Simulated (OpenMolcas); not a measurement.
## Run report: CuH$_{2}$S$_{2}$, single-point calculation (part 1 of 2)

System: CuH$_{2}$S$_{2}$ (Cu(SH)2), multiplicity 2, SMILES [SH][Cu][SH].
Method: NEVPT2/ANO-R1, sfX2C (OpenMolcas 26.06).

The geometry comes from this level: GFN2-xTB.

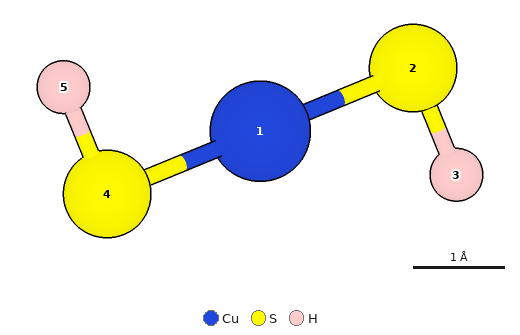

The structure (ball-and-stick view, seen at a tilt; atoms are numbered from 1 in the order of the input). Sticks mark near contacts.

## Input file
```
>>> EXPORT MOLCAS_PRINT=2

&GATEWAY
  Coord
  5
  bohr
  Cu     0.00515895    -0.00247554     0.00092597
  S     -0.07487095     0.06073580     4.07264326
  H      2.22371632     0.97647818     4.44977590
  S      0.07557015    -0.06428848    -4.07358812
  H     -2.22957447    -0.97044995    -4.44975700
  Basis
  ANO-R1
  Group
  NoSym
  RICD

&SEWARD

&RASSCF
  FileOrb
  $CurrDir/step2.RasOrb
  Spin
  2
  Nactel
  9 0 0
  Inactive
  27
  Ras2
  5
  OrbListing
  Few
  OrbAppear
  Compact

&CASPT2
  SC-NEVPT2
```

Hardware: 1 thread of Arm Neoverse V2, 24 GiB of memory available, shared host.

Command:
```bash
export MOLCAS_MEM=1860
pymolcas step8.inp > step8.log
```

## Output
```
--- Start Module: gateway ---

                                              &GATEWAY

                       available to each process: 1.9 GB of memory, 1 thread

++    Symmetry information:
      ---------------------

                    Character Table for C1

                             E
                    a        1  x, y, xy, Rz, z, xz, Ry, yz, Rx, I
--

++    Basis set information:
      ----------------------

      Basis set label: CU.ANO-R...5S3P2D1F.

      Electronic valence basis set:
      ------------------
      Associated Effective Charge  29.000000 au
      Associated Actual Charge     29.000000 au
      Nuclear Model: Finite nucleus - Gaussian distribution
        Gaussian exponent, Xi/bohr**(-2):  2.76660E+08

      Shell  nPrim  nBasis  Cartesian Spherical Contaminant
         s      21       5        X
         p      13       3        X
         d       9       2                 X
         f       5       1                 X

      Basis set label: S.ANO-R...4S3P1D.

      Electronic valence basis set:
      ------------------
      Associated Effective Charge  16.000000 au
      Associated Actual Charge     16.000000 au
      Nuclear Model: Finite nucleus - Gaussian distribution
        Gaussian exponent, Xi/bohr**(-2):  4.04080E+08

      Shell  nPrim  nBasis  Cartesian Spherical Contaminant
         s      17       4        X
         p      11       3        X
         d       7       1                 X

      Basis set label: H.ANO-R...2S1P.

      Electronic valence basis set:
      ------------------
      Associated Effective Charge   1.000000 au
      Associated Actual Charge      1.000000 au
      Nuclear Model: Finite nucleus - Gaussian distribution
        Gaussian exponent, Xi/bohr**(-2):  2.12482E+09

      Shell  nPrim  nBasis  Cartesian Spherical Contaminant
         s       7       2        X
         p       4       1        X

      Basis set label: S.ANO-R...4S3P1D.

      Electronic valence basis set:
      ------------------
      Associated Effective Charge  16.000000 au
      Associated Actual Charge     16.000000 au
      Nuclear Model: Finite nucleus - Gaussian distribution
        Gaussian exponent, Xi/bohr**(-2):  4.04080E+08

      Shell  nPrim  nBasis  Cartesian Spherical Contaminant
         s      17       4        X
         p      11       3        X
         d       7       1                 X

      Basis set label: H.ANO-R...2S1P.

      Electronic valence basis set:
      ------------------
      Associated Effective Charge   1.000000 au
      Associated Actual Charge      1.000000 au
      Nuclear Model: Finite nucleus - Gaussian distribution
        Gaussian exponent, Xi/bohr**(-2):  2.12482E+09

      Shell  nPrim  nBasis  Cartesian Spherical Contaminant
         s       7       2        X
         p       4       1        X
--

++    Molecular structure info:
      -------------------------

                    ************************************************
                    **** Cartesian Coordinates / bohr, angstrom ****
                    ************************************************

     Center  Label                x              y              z                     x              y              z
        1      CU1              0.005159      -0.002476       0.000926              0.002730      -0.001310       0.000490
        2      S2              -0.074871       0.060736       4.072643             -0.039620       0.032140       2.155150
        3      H3               2.223716       0.976478       4.449776              1.176740       0.516730       2.354720
        4      S4               0.075570      -0.064288      -4.073588              0.039990      -0.034020      -2.155650
        5      H5              -2.229574      -0.970450      -4.449757             -1.179840      -0.513540      -2.354710

                    ***************************************
                    *    InterNuclear Distances / bohr    *
                    ***************************************

               1 CU1           2 S2            3 H3            4 S4            5 H5
    1 CU1      0.000000
    2 S2       4.072994        0.000000
    3 H3       5.066815        2.502862        0.000000
    4 S4       4.075591        8.148580        8.851297        0.000000
    5 H5       5.073420        8.850842       10.140218        2.505259        0.000000

                    *******************************************
                    *    InterNuclear Distances / angstrom    *
                    *******************************************

               1 CU1           2 S2            3 H3            4 S4            5 H5
    1 CU1      0.000000
    2 S2       2.155336        0.000000
    3 H3       2.681243        1.324457        0.000000
    4 S4       2.156710        4.312043        4.683905        0.000000
    5 H5       2.684738        4.683664        5.365972        1.325726        0.000000
--

            Nuclear Potential Energy            287.11896491 au

--- Stop Module: gateway /rc=_RC_ALL_IS_WELL_ ---
--- Module gateway spent 3 seconds ---

--- Start Module: seward ---

                                              &SEWARD

                       available to each process: 1.9 GB of memory, 1 thread

               SEWARD will generate:
                  Multipole Moment integrals up to order  2
                  Kinetic Energy integrals
                  Nuclear Attraction integrals (finite nuclei - Gaussian type)
                  One-Electron Hamiltonian integrals
                  Velocity integrals
                  Relativistic X2C integrals
                  Orbital angular momentum around (  0.0026  -0.0020   0.0002 )
                  Velocity quadrupole around (  0.0026  -0.0020   0.0002 )
                  Atomic mean-field integrals
                  RI decomposed two-electron repulsion integrals stored Cholesky style
                   - acCD auxiliary basis
                   - CD Threshold:   1.00E-04

                   Integrals are discarded if absolute value <: 1.00E-14
                   Integral cutoff threshold is set to       <: 1.00E-16

            Nuclear Potential Energy            287.11896491 au

      Basis set specifications :
      Symmetry species         a
      Basis functions           77

--- Stop Module: seward /rc=_RC_ALL_IS_WELL_ ---
--- Module seward spent 3 seconds ---

--- Start Module: rasscf ---

                                              &RASSCF

                       available to each process: 1.9 GB of memory, 1 thread

      Header of the ONEINT file:
      --------------------------

      OrdInt status: non-squared

      Cartesian coordinates in angstrom:
      -----------------------------------------------------
      No.  Label        X            Y            Z
      -----------------------------------------------------
       1   CU1        0.00273000  -0.00131000   0.00049000
       2   S2        -0.03962000   0.03214000   2.15515000
       3   H3         1.17674000   0.51673000   2.35472000
       4   S4         0.03999000  -0.03402000  -2.15565000
       5   H5        -1.17984000  -0.51354000  -2.35471000
      -----------------------------------------------------
      Nuclear repulsion energy =  287.11896491

++    Wave function specifications:
      -----------------------------

      Number of closed shell electrons          54
      Number of electrons in active shells       9
      Max number of holes in RAS1 space          0
      Max nr of electrons in RAS3 space          0
      Number of inactive orbitals               27
      Number of active orbitals                  5
      Number of secondary orbitals              45
      Spin quantum number                      0.5
      State symmetry                             1
--

++    Orbital specifications:
      -----------------------

      Symmetry species                           1
                                                 a
      Frozen orbitals                            0
      Inactive orbitals                         27
      Active orbitals                            5
      RAS1 orbitals                              0
      RAS2 orbitals                              5
      RAS3 orbitals                              0
      Secondary orbitals                        45
      Deleted orbitals                           0
      Number of basis functions                 77
--

++    CI expansion specifications:
      ----------------------------

      Number of CSFs                             5
      Number of determinants                     5
      Number of root(s) required                 1
      Root chosen for geometry opt.              1
      CI root used                               1

      highest root included in the CI            1
      max. size of the explicit Hamiltonian      5
--

++    Optimization specifications:
      ----------------------------

      RASSCF algorithm: LK RI/DF
      Maximum number of macro iterations       200
      Maximum number of SX iterations          100
      Threshold for RASSCF energy            1.000E-08
      Threshold for max MO rotation          1.000E-01
      Threshold for max BLB element          1.000E-04
      Level shift parameter                  5.000E-01
      Make Quasi-Newton update
--

      The MO-coefficients are taken from the file:
      step2.RasOrb
      Title: RASSCF average (pseudo-natural) orbitals

      Total molecular charge    0.00

      ************************************************************************************************************************
      *                                            Wave function control section                                             *
      ************************************************************************************************************************

                                         RASSCF iterations: Energy and convergence statistics
                                         ----------------------------------------------------

          iter iter root      energy       change     param      element    value   shift minimum  type update hh:mm:ss
 Nr of preliminary CI iterations:   1
      Total energies have been shifted. Add                -2000.00 au
        1   1   14    1  -451.65612806    0.00E+00   1.88E-02   19  75 1 -9.45E-02*  0.46   0.00    SX    NO    0:00:00
        2   1   16    1  -451.65897190   -2.84E-03*  4.75E-02   29  67 1 -1.26E-02*  0.47   0.00    SX    NO    0:00:00
        3   1   15    1  -451.65934239   -3.70E-04*  4.03E-02   31  63 1 -1.49E-02*  0.46   0.00    SX    NO    0:00:00
        4   1   16    1  -451.65946548   -1.23E-04*  4.48E-02   28  68 1 -8.35E-03*  0.47   0.00    SX    NO    0:00:00
        5   1   15    1  -451.65951394   -4.85E-05*  3.71E-02   31  63 1 -9.42E-03*  0.46   0.58    SX   YES    0:00:00
        6   1   15    1  -451.65955792   -4.40E-05*  1.52E-02   31  63 1  5.70E-03*  0.47   0.62    QN   YES    0:00:00
        7   1   11    1  -451.65959312   -3.52E-05*  2.18E-03   24  33 1  1.12E-03*  0.46   1.15    QN   YES    0:00:00
        8   1   10    1  -451.65959684   -3.72E-06*  7.34E-04   19  77 1  8.25E-04*  0.46   1.29    QN   YES    0:00:00
        9   1   10    1  -451.65959812   -1.29E-06*  7.66E-04   19  77 1 -3.09E-04*  0.46   1.13    QN   YES    0:00:00
       10   1    8    1  -451.65959824   -1.11E-07* -5.56E-04   19  77 1  1.31E-04*  0.46   1.11    QN   YES    0:00:00
       11   1    8    1  -451.65959826   -2.32E-08* -2.93E-04   19  77 1 -4.67E-05   0.46   1.12    QN   YES    0:00:00
       12   1    8    1  -451.65959827   -6.83E-09  -1.45E-04   28  68 1 -1.97E-05   0.46   1.10    QN   YES    0:00:00
      Convergence after 12 iterations
       13   1    8    1  -451.65959827   -1.05E-09  -1.45E-04   31  63 1 -6.89E-06   0.46   1.10    QN   YES    0:00:00

      ************************************************************************************************************************
                                                      Wave function printout:
                       occupation of active orbitals, and spin coupling of open shells (u,d: Spin up or down)
      ************************************************************************************************************************

      Note: transformation to natural orbitals
      has been made, which may change the order of the CSFs.

      printout of CI-coefficients larger than  0.05 for root  1
      energy=   -2451.659598
      conf/sym  11111     Coeff  Weight
             3  22u22   1.00000 1.00000

      Natural orbitals and occupation numbers for root  1
      sym 1:   2.000000   2.000000   1.000000   2.000000   2.000000

      ************************************************************************************************************************
      *                                                    Final results                                                     *
      ************************************************************************************************************************

++    Final optimization conditions:
      ------------------------------

      Average CI energy                           -2451.65959827
      RASSCF energy for state  1                  -2451.65959827
      Super-CI energy                                -0.00000000
      RASSCF energy change                           -0.00000000
      Max change in MO coefficients               1.530E-04
      Max non-diagonal density matrix element    -1.449E-04
      Maximum BLB matrix element                 -6.895E-06
      (orbital pair  31,  63 in symmetry   1)
      Norm of electronic gradient            2.501E-05
--

      Final state energy(ies):
      ------------------------

::    RASSCF root number  1 Total energy:  -2451.65959827

++    Molecular orbitals:
      -------------------

      Pseudonatural active orbitals and approximate occupation numbers

      MOLECULAR ORBITALS FOR SYMMETRY SPECIES 1: a
```

Time and hardware: the OpenMolcas run behind this (5 atoms in its input) took 11 s of wall time on one thread of Arm Neoverse V2. The machine was shared, so the time is rough.
